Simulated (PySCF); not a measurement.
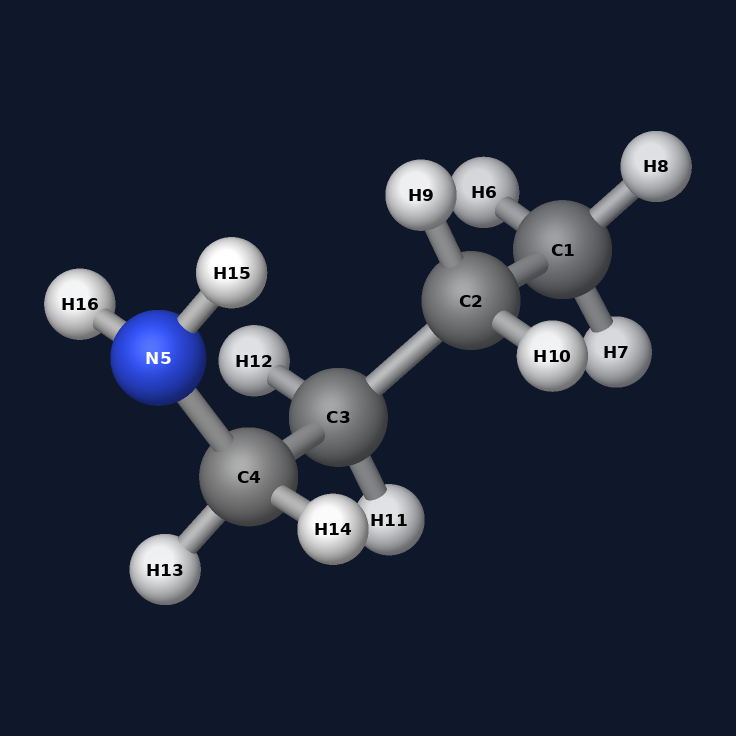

Computed geometry: GFN2-xTB optimisation. No frequency run is at hand to confirm it as a minimum. Properties computed with B3LYP/pcJ-1 indirect spin-spin coupling, non-relativistic, gas phase (PySCF 2.14.0). Isotopes: 13C, 1H, 15N.

Give the spin–spin coupling constants of these pairs, with the number of bonds between them: C4/N5, N5/H16, N5/H15, N5/H13, N5/H14, N5/H12, N5/H11.

```csv
pair,bonds apart,J (Hz)
"C4, N5",1,−3.8
"N5, H16",1,−66.3
"N5, H15",1,−66.4
"N5, H13",2,−3.2
"N5, H14",2,−2.8
"N5, H12",3,−1.0
"N5, H11",3,−1.9
```

The B3LYP/pcJ-1 indirect spin-spin coupling run behind this (16 atoms in its input) took 76 s of wall time on one thread (processor not recorded).
